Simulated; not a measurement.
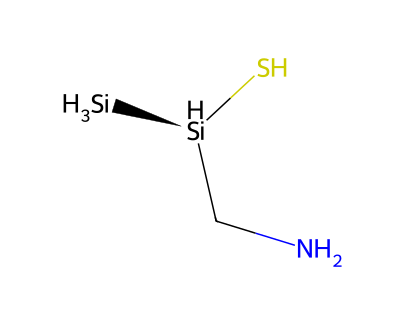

Simulated data, not a measurement (program: the program).

A structural formula.

> Transcribe the drawing into SMILES.

NC[Si@@H]([SiH3])S

> What is the molecular formula?

CH9NSSi2.

> An optimisation with PBE-D4/def2-SVP gave a structure of which point group?

C1.

The run behind this (14 atoms in its input) took 22 s of wall time on 2 threads of AMD EPYC 7R13. The host was shared, so the time is rough. The program was a development build.
